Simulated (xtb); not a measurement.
**CuNH₄O: calculation of the molecule and its ions**

CuNH₄O, computed with GFN2-xTB, ALPB solvent water (xtb 6.7.1).

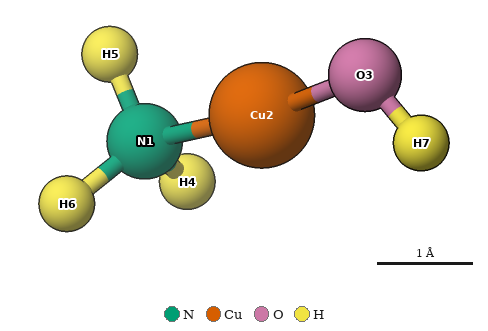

Figure 1. The structure as given in the input (ball-and-stick view, seen at a tilt; atoms are numbered from 1 in the order of the input). Sticks mark near contacts.

The input (input.xyz):
```
7
start
N     -1.00228     0.54521    -0.27162
Cu     0.60361    -0.30970    -0.04307
O      2.17772    -0.98836     0.05672
H     -1.73663    -0.13566    -0.44667
H     -0.89002     1.15614    -1.07625
H     -1.23796     1.14709     0.64083
H      2.21415    -1.74310     0.64218
```

Command:
```bash
xtb input.xyz --uhf 0 --gfn 2 --pop --alpb water --vip -P 1 > input.out 2> xtb.err
```

The program's output:
```
* xtb version 6.7.1
   ID    Z sym.   atoms
    1    7 N      1
    2   29 Cu     2
    3    8 O      3
    4    1 H      4-7

           -------------------------------------------------
          |                Calculation Setup                |
           -------------------------------------------------

          program call               : xtb input.xyz --uhf 0 --gfn 2 --pop --alpb water --vip -P 1
          coordinate file            : input.xyz
          omp threads                :                     1

           -------------------------------------------------
          |                 G F N 2 - x T B                 |
           -------------------------------------------------

      * Hamiltonian:
        H0-scaling (s, p, d)           1.850000    2.230000    2.230000
        zeta-weighting                 0.500000
      * Dispersion:
        s8                             2.700000
        a1                             0.520000
        a2                             5.000000
        s9                             5.000000
      * Repulsion:
        kExp                           1.500000    1.000000
        rExp                           1.000000
      * Coulomb:
        alpha                          2.000000
        third order                    shell-resolved
        anisotropic                    true
        a3                             3.000000
        a5                             4.000000
        cn-shift                       1.200000
        cn-exp                         4.000000
        max-rad                        5.000000

      * Solvation model:               ALPB
        Solvent                        water
        Parameter file                 internal GFN2-xTB/ALPB
        Dielectric constant                8.0200E+01
        Reference state                gsolv [1 M gas/solution]
        Free energy shift                  1.0808E-03 Eh       6.7819E-01 kcal/mol
        Temperature                        2.9815E+02 K
        Density                            1.0000E+00 kg/L
        Solvent mass                       1.8000E+01 g/mol
        Interaction kernel             P16
        Born radius scaling (c1)           1.4744E+00
        Born radii integrator          GBOBC
        Born offset                        0.0000E+00 a0       0.0000E+00 AA
        H-bond correction              true
        Ion screening                  false
        Surface tension                    1.0000E-05 Eh       1.5569E+01 dyn/cm
        Grid points                               230 per atom

          ...................................................
          :                      SETUP                      :
          :.................................................:
          :  # basis functions                  22          :
          :  # atomic orbitals                  21          :
          :  # shells                           11          :
          :  # electrons                        26          :
          :  max. iterations                   250          :
          :  Hamiltonian                  GFN2-xTB          :
          :  restarted?                      false          :
          :  GBSA solvation                   true          :
          :  PC potential                    false          :
          :  electronic temp.          300.0000000     K    :
          :  accuracy                    1.0000000          :
          :  -> integral cutoff          0.2500000E+02      :
          :  -> integral neglect         0.1000000E-07      :
          :  -> SCF convergence          0.1000000E-05 Eh   :
          :  -> wf. convergence          0.1000000E-03 e    :
          :  Broyden damping             0.4000000          :
          :  net charge                          0          :
          :  unpaired electrons                  0          :
          ...................................................

 iter      E             dE          RMSdq      gap      omega  full diag
   1    -12.9455993 -0.129456E+02  0.557E+00    9.03       0.0  T
   2    -13.0021239 -0.565246E-01  0.261E+00    7.92       1.0  T
   3    -13.0050593 -0.293542E-02  0.136E+00    7.28       1.0  T
   4    -13.0054817 -0.422414E-03  0.482E-01    6.94       1.0  T
   5    -13.0055399 -0.582172E-04  0.211E-01    6.98       1.0  T
   6    -13.0055545 -0.145116E-04  0.433E-02    7.01       1.0  T
   7    -13.0055563 -0.180790E-05  0.196E-02    7.01       1.9  T
   8    -13.0055566 -0.327299E-06  0.460E-03    7.01       8.2  T
   9    -13.0055566 -0.124096E-07  0.289E-03    7.01      13.1  T
  10    -13.0055566 -0.560143E-08  0.100E-03    7.01      37.8  T
  11    -13.0055566 -0.661458E-09  0.200E-04    7.01     189.2  T

   *** convergence criteria satisfied after 11 iterations ***

         #    Occupation            Energy/Eh            Energy/eV
      -------------------------------------------------------------
         1        2.0000           -0.6304156             -17.1545
       ...           ...                  ...                  ...
         7        2.0000           -0.4031622             -10.9706
         8        2.0000           -0.3862332             -10.5099
         9        2.0000           -0.3393895              -9.2353
        10        2.0000           -0.3392571              -9.2317
        11        2.0000           -0.3301126              -8.9828
        12        2.0000           -0.3270696              -8.9000
        13        2.0000           -0.3243073              -8.8249 (HOMO)
        14                         -0.0668026              -1.8178 (LUMO)
        15                         -0.0246897              -0.6718
        16                         -0.0205499              -0.5592
        17                          0.0985301               2.6811
        18                          0.1581873               4.3045
       ...                                ...                  ...
        21                          0.5881585              16.0046
      -------------------------------------------------------------
                  HL-Gap            0.2575047 Eh            7.0071 eV
             Fermi-level           -0.1955550 Eh           -5.3213 eV

 SCC (total)                   0 d,  0 h,  0 min,  0.007 sec
 SCC setup                      ...        0 min,  0.000 sec (  4.123%)
 Dispersion                     ...        0 min,  0.000 sec (  0.706%)
 classical contributions        ...        0 min,  0.000 sec (  0.173%)
 integral evaluation            ...        0 min,  0.001 sec ( 12.880%)
 iterations                     ...        0 min,  0.004 sec ( 52.684%)
 molecular gradient             ...        0 min,  0.002 sec ( 27.300%)
 printout                       ...        0 min,  0.000 sec (  1.914%)

         :::::::::::::::::::::::::::::::::::::::::::::::::::::
         ::                     SUMMARY                     ::
         :::::::::::::::::::::::::::::::::::::::::::::::::::::
         :: total energy             -12.937851666053 Eh    ::
         :: total w/o Gsasa/hb       -12.927468739490 Eh    ::
         :: gradient norm              0.075733125477 Eh/a0 ::
         :: HOMO-LUMO gap              7.007059292264 eV    ::
         ::.................................................::
         :: SCC energy               -13.005556415582 Eh    ::
         :: -> isotropic ES            0.107582663044 Eh    ::
         :: -> anisotropic ES         -0.005627627404 Eh    ::
         :: -> anisotropic XC          0.000579759505 Eh    ::
         :: -> dispersion             -0.002043845494 Eh    ::
         :: -> Gsolv                  -0.036519569726 Eh    ::
         ::    -> Gelec               -0.026136643163 Eh    ::
         ::    -> Gsasa                0.000912730499 Eh    ::
         ::    -> Ghb                 -0.012376416760 Eh    ::
         ::    -> Gshift               0.001080759698 Eh    ::
         :: repulsion energy           0.067704749529 Eh    ::
         :: add. restraining           0.000000000000 Eh    ::
         :: total charge              -0.000000000000 e     ::
         :::::::::::::::::::::::::::::::::::::::::::::::::::::

           -------------------------------------------------
          |        vertical delta SCC IP calculation        |
           -------------------------------------------------

 iter      E             dE          RMSdq      gap      omega  full diag
   1    -12.5678973 -0.125679E+02  0.360E+00    7.01       0.0  T
   2    -12.5791648 -0.112674E-01  0.312E+00    8.41       1.0  T
   3    -12.5985933 -0.194285E-01  0.235E+00    8.91       1.0  T
   4    -12.6079255 -0.933219E-02  0.169E+00    9.19       1.0  T
   5    -12.6009458  0.697971E-02  0.369E+00    9.71       1.0  T
   6    -12.6034733 -0.252756E-02  0.291E+00    9.50       1.0  T
   7    -12.6053288 -0.185549E-02  0.263E+00    9.50       1.0  T
   8    -12.6118938 -0.656496E-02  0.169E+00    9.42       1.0  T
   9    -12.6131881 -0.129434E-02  0.136E+00    9.35       1.0  T
  10    -12.6141065 -0.918333E-03  0.921E-01    9.25       1.0  T
  11    -12.6146037 -0.497290E-03  0.811E-01    9.25       1.0  T
  12    -12.6150003 -0.396598E-03  0.620E-01    9.22       1.0  T
  13    -12.6153862 -0.385847E-03  0.285E-01    9.17       1.0  T
  14    -12.6155005 -0.114348E-03  0.168E-01    9.15       1.0  T
  15    -12.6155332 -0.326179E-04  0.323E-02    9.13       1.2  T
  16    -12.6155049  0.282905E-04  0.119E-01    9.14       1.0  T
  17    -12.6155314 -0.265753E-04  0.322E-02    9.13       1.2  T
  18    -12.6155354 -0.397791E-05  0.114E-02    9.13       3.3  T
  19    -12.6155338  0.157869E-05  0.334E-02    9.13       1.1  T
  20    -12.6155335  0.385785E-06  0.311E-02    9.13       1.2  T
  21    -12.6155355 -0.204929E-05  0.781E-03    9.13       4.8  T
  22    -12.6155356 -0.664747E-07  0.429E-03    9.13       8.8  T
  23    -12.6155356 -0.286441E-07  0.920E-04    9.13      41.1  T
  24    -12.6155356 -0.320945E-08  0.287E-04    9.13     131.8  T
     SCC iter.                  ...        0 min,  0.007 sec
     gradient                   ...        0 min,  0.002 sec
------------------------------------------------------------------------
empirical IP shift (eV):    4.8455
delta SCC IP (eV):    5.7675
------------------------------------------------------------------------
           -------------------------------------------------
          |                Property Printout                |
           -------------------------------------------------

    * Orbital Energies and Occupations

         #    Occupation            Energy/Eh            Energy/eV
      -------------------------------------------------------------
         1        2.0000           -0.7096664             -19.3110
         2        2.0000           -0.6692035             -18.2100
         3        2.0000           -0.5709350             -15.5359
         4        2.0000           -0.5665051             -15.4154
         5        2.0000           -0.5642193             -15.3532
         6        2.0000           -0.5425718             -14.7641
         7        2.0000           -0.5016949             -13.6518
         8        2.0000           -0.4966504             -13.5145
         9        2.0000           -0.4725776             -12.8595
        10        2.0000           -0.4694979             -12.7757
        11        2.0000           -0.4693159             -12.7707
        12        1.9740           -0.4460852             -12.1386
        13        1.0260           -0.4392009             -11.9513 (HOMO)
        14                         -0.1038036              -2.8246 (LUMO)
        15                         -0.0630154              -1.7147
        16                         -0.0592611              -1.6126
        17                          0.0662365               1.8024
        18                          0.1264869               3.4419
        19                          0.1805070               4.9118
        20                          0.3272201               8.9041
        21                          0.5285186              14.3817
      -------------------------------------------------------------
                  HL-Gap            0.3353973 Eh            9.1266 eV
             Fermi-level           -0.3570726 Eh           -9.7164 eV

     #   Z          covCN         q      C6AA      α(0)
     1   7 N        3.370    -0.337    28.646     7.949
     2  29 Cu       1.573     0.591   140.040    26.946
     3   8 O        1.568    -0.599    25.198     6.773
     4   1 H        0.860     0.317     0.665     1.277
     5   1 H        0.860     0.310     0.684     1.296
     6   1 H        0.841     0.330     0.633     1.248
     7   1 H        0.807     0.389     0.506     1.117

 Mol. C6AA /au·bohr⁶  :        619.397609
 Mol. C8AA /au·bohr⁸  :      26558.459744
 Mol. α(0) /au        :         46.606001

Wiberg/Mayer (AO) data.
largest (>0.10) Wiberg bond orders for each atom

 ---------------------------------------------------------------------------
     #   Z sym  total        # sym  WBO       # sym  WBO       # sym  WBO
 ---------------------------------------------------------------------------
     1   7 N    3.506 --     5 H    0.878     4 H    0.875     6 H    0.863
                             2 Cu   0.835
     2  29 Cu   2.029 --     3 O    1.098     1 N    0.835
     3   8 O    1.981 --     2 Cu   1.098     7 H    0.826
     4   1 H    0.899 --     1 N    0.875
     5   1 H    0.904 --     1 N    0.878
     6   1 H    0.891 --     1 N    0.863
     7   1 H    0.849 --     3 O    0.826
 ---------------------------------------------------------------------------

Topologies differ in total number of bonds
Writing topology from bond orders to xtbtopo.mol

molecular dipole:
                 x           y           z       tot (Debye)
 q only:       -1.861       0.457       0.033
   full:       -1.788       0.305       0.114       4.619
molecular quadrupole (traceless):
                xx          xy          yy          xz          yz          zz
 q only:       -1.434      -4.548       2.628       3.497      -2.506      -1.194
  q+dip:       -2.139      -5.030       3.216       3.906      -2.765      -1.077
   full:       -3.282      -4.107       3.680       3.713      -3.105      -0.398

           -------------------------------------------------
          | TOTAL ENERGY              -12.547830661794 Eh   |
          | GRADIENT NORM               0.075309861026 Eh/α |
          | HOMO-LUMO GAP               9.126626240518 eV   |
           -------------------------------------------------

------------------------------------------------------------------------
------------------------------------------------------------------------
 total:
 *  cpu-time:     0 d,  0 h,  0 min,  0.032 sec
 * ratio c/w:     0.999 speedup
 SCF:
 *  cpu-time:     0 d,  0 h,  0 min,  0.017 sec
 * ratio c/w:     0.998 speedup
```

Standard error:
```
normal termination of xtb
```

Results in brief:

| quantity | value |
| --- | --- |
| outcome | converged |
| electrons treated | 26 |
| total energy | −12.937852 hartree |
| dispersion energy | −0.002044 hartree |
| solvation energy | −0.036520 hartree |
| basis functions | 22 |
| hardware | 1 thread of Intel Xeon @ 2.50GHz (Skylake/Cascade Lake), 160 GiB of memory available, shared host |
| peak memory | 0.071 GiB |
